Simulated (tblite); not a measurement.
## Run report: C6H15NSi2, frequency calculation

- system: C6H15NSi2
- method: GFN2-xTB harmonic vibrations, gas phase (tblite 0.8.0)

It belongs to a series of runs on one base structure; here: H on C replaced by CH2NH2.

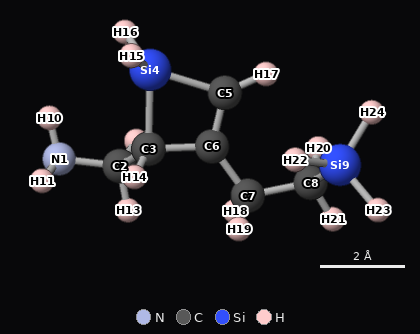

*The input geometry (ball-and-stick view, seen at a tilt; atoms are numbered from 1 in the order of the input).*

Summary

| quantity | value |
| --- | --- |
| outcome | converged |
| total energy | −729.3750 eV |
| zero-point energy | 118.1220 kcal/mol |
| hardware | 1 CPU thread, shared host |
| wall time | 2.3 s |
| peak memory | 0.18 GiB |

Input file
```
{"job": {"kind": "ir", "xc": "GFN2-xTB", "basis": "xTB"}, "charge": 0, "multiplicity": 1}
N     -3.711594    -0.438873     0.452462
C     -2.333874    -0.776788     0.143808
C     -1.315183     0.299384     0.528860
Si    -1.326849     1.951864    -0.479494
C      0.325994     1.120160    -0.798882
C      0.082931     0.064409    -0.007243
C      0.904950    -1.126887     0.331184
C      2.287567    -1.129544    -0.319561
Si     3.448933     0.238113     0.330636
H     -3.981701     0.398468    -0.053697
H     -3.803355    -0.236892     1.443186
H     -2.273709    -0.965249    -0.932158
H     -2.108325    -1.714863     0.663225
H     -1.317923     0.403656     1.619312
H     -1.360230     3.175192     0.322812
H     -2.293278     2.024492    -1.576725
H      1.220038     1.323284    -1.365657
H      0.346562    -2.020085     0.023103
H      1.003973    -1.182885     1.421512
H      2.160033    -1.040174    -1.399862
H      2.746157    -2.105393    -0.145706
H      2.733271     1.155652     1.217710
H      4.541751    -0.382738     1.086479
H      4.012126     0.985462    -0.796579
```

The first line tells a small driver script what to run in tblite; the rest is the geometry in Å.

Command:
```bash
OMP_NUM_THREADS=1 python <driver script> task.json out
```

Log
```
mode    cm-1     km/mol
  1     -20.8      0.10
  2      32.4      0.38
  3      73.3      0.17
  4      93.7      1.22
  5     130.8      2.87
  6     141.0      0.23
  7     188.1      0.17
  8     214.4      3.42
  9     256.6      4.64
 10     316.9     35.39
 11     354.0      1.64
 12     419.4     10.81
 13     457.7     28.92
 14     471.2      6.67
 15     519.0     36.30
 16     535.9     47.02
 17     555.5     90.46
 18     584.0     22.33
 19     612.9    123.00
 20     665.4     99.39
 21     699.9     17.83
 22     765.7     20.34
 23     780.0    354.19
 24     786.3     10.21
 25     797.5     87.12
 26     801.7    303.59
 27     809.0    234.33
 28     838.5    154.35
 29     879.7     39.21
 30     911.0     10.02
 31     932.7     10.55
 32     973.2    173.33
 33    1041.4     10.67
 34    1064.5      6.78
 35    1093.6     59.60
 36    1105.2     19.39
 37    1118.5      4.77
 38    1127.0      7.36
 39    1163.0      2.74
 40    1179.8     13.91
 41    1223.9      8.07
 42    1281.5      4.06
 43    1296.4      1.68
 44    1316.0     13.04
 45    1325.9     16.08
 46    1351.9      1.91
 47    1466.8      7.35
 48    1488.8      1.08
 49    1491.1      0.66
 50    1575.3     23.85
 51    1633.2     60.45
 52    2238.2    524.36
 53    2242.5    356.77
 54    2249.6    317.93
 55    2259.2    212.24
 56    2267.9    263.84
 57    2900.4     24.98
 58    2905.3     67.00
 59    2926.4     32.38
 60    2932.6     62.50
 61    2955.8     50.94
 62    2963.9     68.77
 63    2983.0     32.68
 64    3075.6     71.58
 65    3378.3     12.70
 66    3407.5     11.84
```

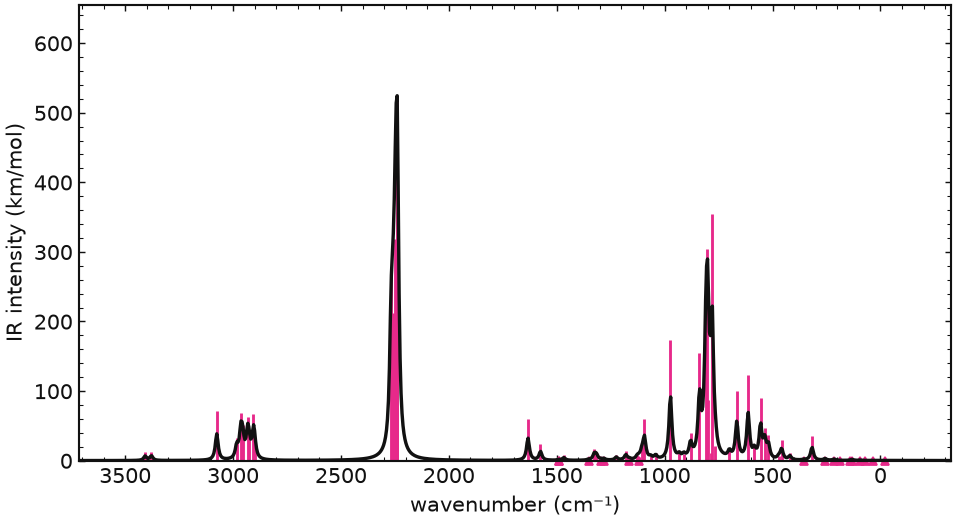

*Harmonic infrared spectrum, unscaled: sticks (degenerate modes added up, dark ones marked on the axis) with a Lorentzian envelope of 16 cm⁻¹ full width, scaled to the tallest stick; imaginary modes are drawn at negative wavenumbers.*

66 modes from 21i to 3408 cm⁻¹, 1 imaginary beyond 8i (21i cm⁻¹): not a clean minimum; so soft a mode can be a shallow saddle, an incomplete relaxation or noise of the force constants. The strongest line is at 2238 cm⁻¹ (524 km/mol).

Hardware used: one thread of Arm Neoverse N1. The machine was shared with other jobs.
